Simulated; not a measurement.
System: Po⁸²⁺ (Z = 84, 2 electrons), configuration 1s2. Theory: Dirac Kohn-Sham, PBE, spin-unpolarised, spherical densities, point nucleus (computed with the in-house radial solver).

Wanted: the large and small radial components of the 2s1/2 spinor.

The spinor has κ = −1: the large component has l = 0 and 1 radial node (r = 0.0192 bohr), the small one has l = 1. The small component carries 2.6 % of the norm; ⟨r⟩ = 0.0616 bohr and the eigenvalue is −26.60 keV.

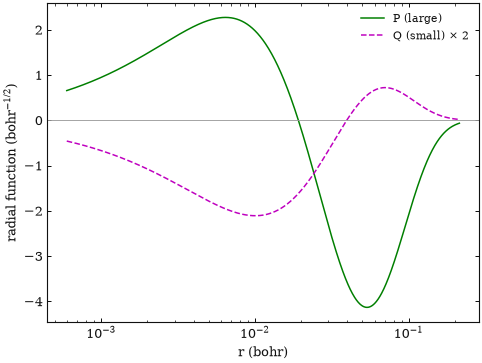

Cost: the run behind this took 0.03 s of wall time on one thread (processor not recorded).
